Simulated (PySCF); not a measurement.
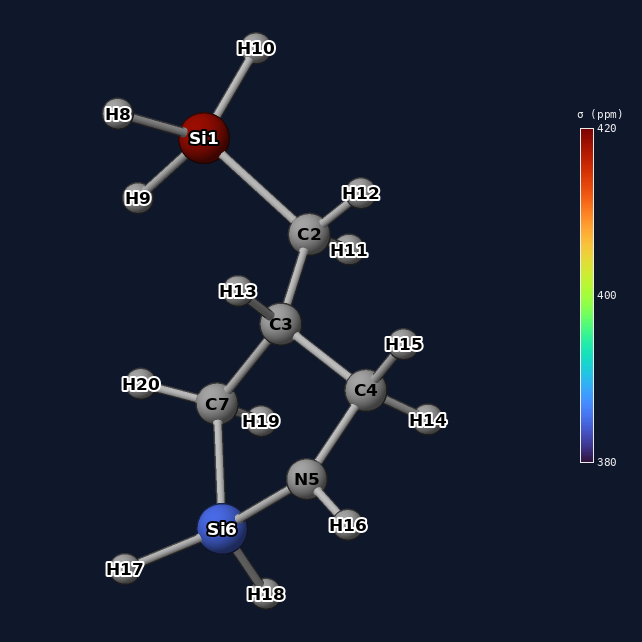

Atoms are coloured by their isotropic NMR shieldings (Si only, the others grey). Geometry: a frame of a GFN2-xTB molecular-dynamics simulation, not a minimum. Method: GIAO PBE0/pcSseg-1 NMR shielding, non-relativistic, gas phase (PySCF 2.14.0).

List the isotropic NMR shieldings of the Si atoms.

```tsv
atom	σ (ppm)
Si1	418.7
Si6	384.8
```

Cost: the PBE0/pcSseg-1 NMR shielding run behind this (20 atoms in its input) took 73 s on one thread (processor not recorded).
